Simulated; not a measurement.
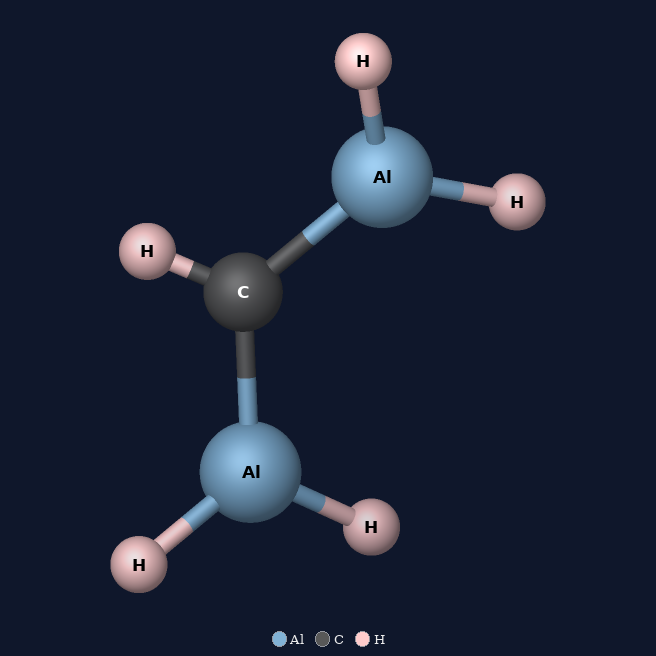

The species is neutral and a spin doublet. The geometry was computed by an optimisation with PBE0-D4/def2-TZVP. No frequency run is at hand to confirm it as a minimum. Method: UKS PBE0-D4/def2-TZVPP.

What does the calculation give?

The species is CH₅Al₂.
- HOMO energy (Kohn–Sham orbital): −7.44 eV
- ⟨S²⟩ of the determinant: 0.754
- dispersion correction: −11.1 kJ/mol

Cost: the PBE0-D4/def2-TZVPP run behind this (8 atoms in its input) took 4.3 s of wall time on 2 threads of Arm Neoverse V2. The host was shared with other jobs. The program was a development build.
